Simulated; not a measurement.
**CH$_{5}$NOSi: density, localisation and related maps**

Input file:

```
crystal:
  periodic: [false, false, false]
  atoms:
    - { symbol: C, position_ang: [-0.19234, 0.81585, -0.95398] }
    - { symbol: Si, position_ang: [0.21299, -0.44241, 0.38684] }
    - { symbol: "N", position_ang: [1.49845, -1.39501, 0.19473] }
    - { symbol: O, position_ang: [-0.87005, -0.35744, 1.59616] }
    - { symbol: H, position_ang: [-0.2104, 1.83287, -0.56399] }
    - { symbol: H, position_ang: [0.55946, 0.77214, -1.73294] }
    - { symbol: H, position_ang: [-1.1597, 0.61671, -1.4134] }
    - { symbol: H, position_ang: [1.77032, -2.09087, 0.87376] }
    - { symbol: H, position_ang: [-1.60874, 0.24817, 1.61281] }
basis:
  gaussian: { orbitals: "6-31G*" }
hamiltonian:
  xc: pbe0
  dispersion: d4
relax:
  f_tol: 0.015
  max_steps: 40
output:
  orbitals: {}
```

Run with:

```sh
dft run input.yaml --threads 1 --pin off --max-ram 2048MiB --backend cpu --events-out ev --progress --plain --runs-dir out
```

The fields are those of the relaxed geometry.

Computed with RKS PBE0-D4/6-31G*.

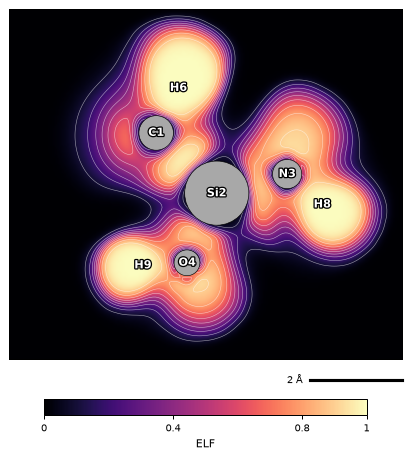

Figure 1. Electron localisation function on the plane of atoms Si2, N3 and H8. Grey discs cover the atomic cores.

Question: Interpret the plot.

Answer:
- The section cuts through C, Si, N, O and H sites.
- Si–N (1.59 Å): the ELF peaks at about 0.85 between the atoms (a shared but strongly polarised pair).
- Si–O (1.65 Å): the ELF peaks at about 0.85 between the atoms (a shared but strongly polarised pair).
- C–Si (1.86 Å): the ELF peaks at about 0.95 between the atoms; a covalent bond.
- O–H (0.97 Å): the ELF climbs to about 1 towards the hydrogen, as it does in any bond to H; an ordinary covalent bond to hydrogen.
- N–H (1.01 Å): the ELF climbs to about 1 towards the hydrogen: a covalent bond by its length.
- The ELF also peaks beside O4 and N3, away from the bonds: lone-pair regions.

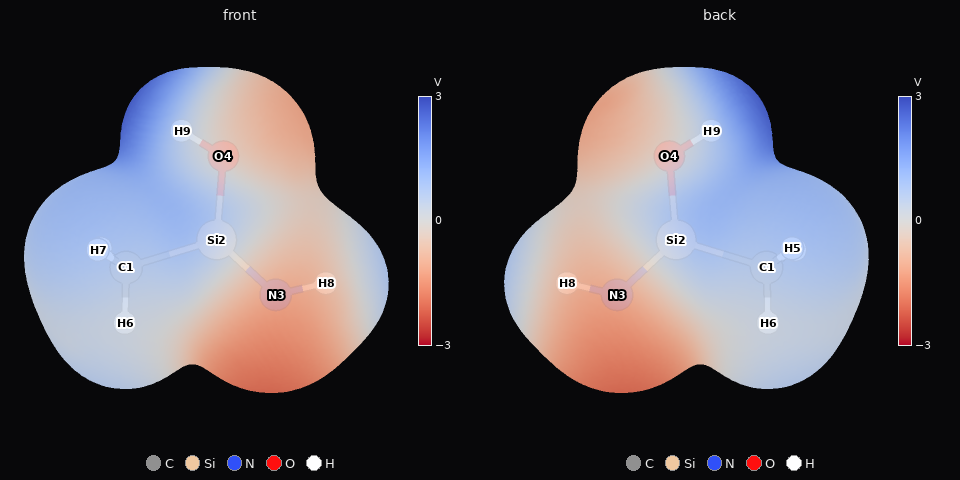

Figure 2. The electrostatic potential painted on the density surface at 0.001 e/bohr³, seen from the front and from behind; red is negative and blue positive.

Question: Which sites attract a positive test charge, and which a negative one?

Answer: A positive charge is drawn to the negative regions and a negative charge to the positive ones. The most negative region (about −2.0 V) lies over N3, the most positive (about +2.6 V) over H9. N3 is a likely acceptor of a hydrogen bond.

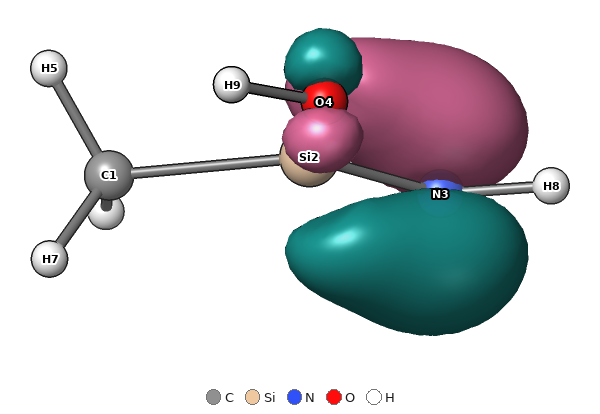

Figure 3. The HOMO at ±0.2 Å⁻³ᐟ² (teal and pink are the two phases), seen from one side.

Question: Where does this orbital lie, and at what energy?

Answer: It lies mainly on N3 (about 65 %) and Si2 (about 25 %). Its energy is −6.78 eV.

The PBE0-D4/6-31G* relaxation behind this (9 atoms in its input) took 25 s of wall time on one thread of Arm Neoverse V1, with a peak memory of 0.14 GiB. The host was shared, so the time is rough. The program was a development build.
